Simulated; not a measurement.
C3H9NOW (SMILES C[N]=[W]([CH3])([CH3])=[O])

The calculation's input:

```
crystal:
  periodic: [false, false, false]
  atoms:
    - {symbol: C, position_ang: [-0.935421, -1.818300, 1.614748]}
    - {symbol: N, position_ang: [-0.504443, -0.888109, 0.633235]}
    - {symbol: W, position_ang: [0.418915, 0.493680, 0.094088]}
    - {symbol: C, position_ang: [1.719530, -0.212850, -1.425202]}
    - {symbol: C, position_ang: [-0.990401, 1.923766, -0.589800]}
    - {symbol: O, position_ang: [1.331730, 1.149130, 1.378466]}
    - {symbol: H, position_ang: [-0.476003, -1.621100, 2.590010]}
    - {symbol: H, position_ang: [-0.676802, -2.838171, 1.311522]}
    - {symbol: H, position_ang: [-2.023305, -1.772344, 1.730345]}
    - {symbol: H, position_ang: [2.351749, 0.607737, -1.782737]}
    - {symbol: H, position_ang: [1.121559, -0.594660, -2.260448]}
    - {symbol: H, position_ang: [2.371782, -1.021292, -1.086879]}
    - {symbol: H, position_ang: [-0.469444, 2.832090, -0.912971]}
    - {symbol: H, position_ang: [-1.542294, 1.505679, -1.439273]}
    - {symbol: H, position_ang: [-1.719254, 2.204046, 0.174195]}
basis:
  gaussian: {orbitals: def2-TZVPP}
hamiltonian: {xc: pbe0, dispersion: d4}
output: {orbitals: {seedname: orbitals}}
```

Launched as:

```sh
dft run in.yaml --threads 4 --pin off --events-out ev --progress --plain --max-ram 11315MiB
```

Geometry: PBE0-D4/def2-TZVP; core potentials replace the inner electrons of W.

Theory: RKS PBE0-D4/def2-TZVPP.

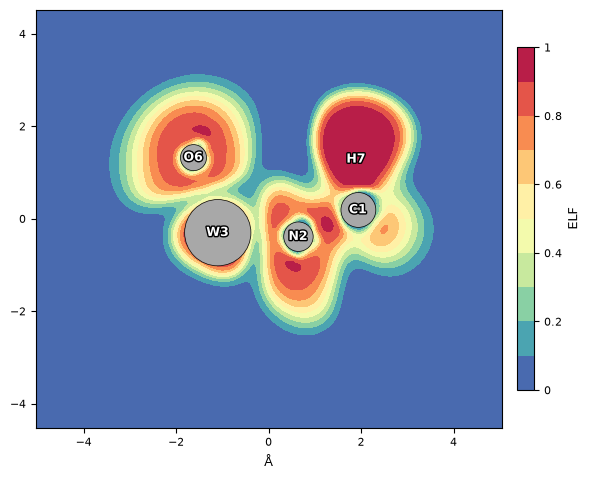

Figure 1. Electron localisation function on the plane of atoms N2, W3 and O6. Grey discs cover the atomic cores.

Q: What do the fields say about this system?

A: Atoms in the plane: C, N, W, O and H. C–N (1.42 Å): the ELF peaks at about 0.90 between the atoms (a shared electron pair). W–O (1.71 Å): the ELF peaks at about 0.80 in the valence shell of O, 0.5 Å from its nucleus, and drops to about 0.40 between the two atoms. W–N (1.75 Å): the ELF peaks at about 0.75 in the valence shell of N, 0.5 Å from its nucleus, and drops to about 0.35 between the two atoms. C–H (1.10 Å): the ELF climbs to about 1 towards the hydrogen, as it does in any bond to H (a covalent bond by its length).

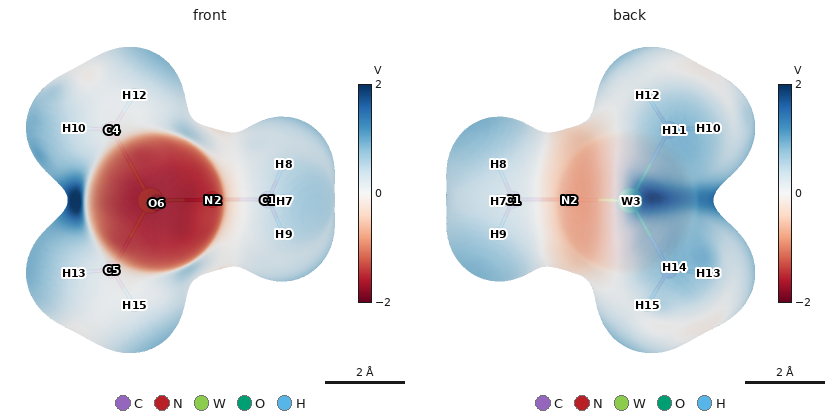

Figure 2. The electrostatic potential painted on the density surface at 0.002 e/bohr³, seen from the front and from behind; red is negative and blue positive.

Q: Describe the electrostatic potential map.

A: The most negative region (about −1.7 V, or −39 kcal/mol for a unit charge) lies over O6, the most positive (about +1.9 V, or +44 kcal/mol for a unit charge) over W3. O6 is a likely acceptor of a hydrogen bond.

Time and hardware: the PBE0-D4/def2-TZVPP single point behind this (15 atoms in its input) took 6.5 s of wall time on 4 threads of Arm Neoverse V1. The host was shared, and the program was a development build.
